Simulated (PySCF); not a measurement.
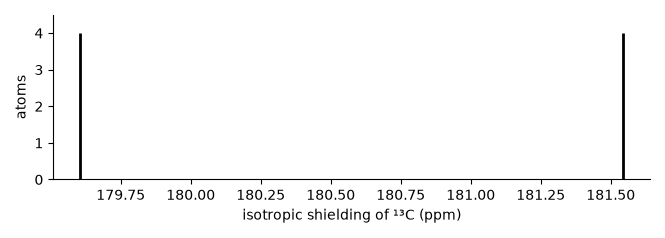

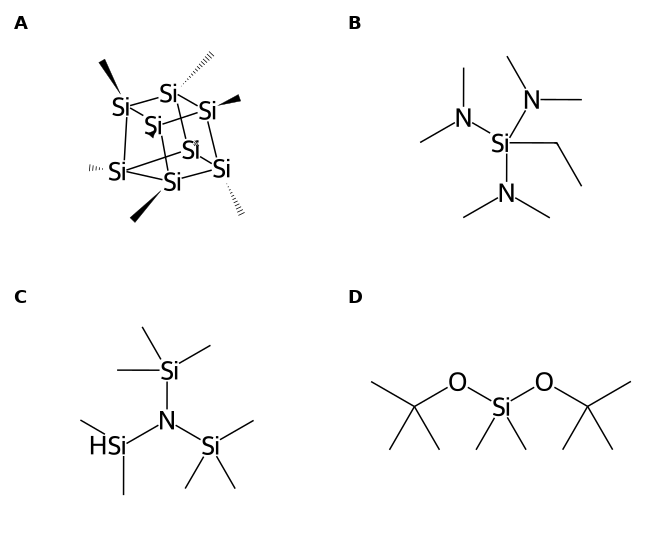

The sticks are computed shieldings of one of the molecules, for one fixed geometry (PBE0-D3(BJ)/def2-SVP) with near-equal lines merged to their mean. Low shielding means a high chemical shift. Method: GIAO PBE0/pcSseg-1 NMR shielding, non-relativistic, gas phase (PySCF 2.14.0).

Question: Which molecule gives this pattern?

Answer: C, `C[SiH](C)N([Si](C)(C)C)[Si](C)(C)C`. Its 8 C atoms give lines at 179.6 (4 atoms), 181.5 (4 atoms) ppm.

Run times: 4 timed runs behind this (PBE0/pcSseg-1 NMR shielding; inputs of 35 to 40 atoms) took 64 s to 4 min of wall time each, on 2 threads of AMD EPYC 9R45 or Intel Xeon 6975P-C. The hosts were shared with other jobs.
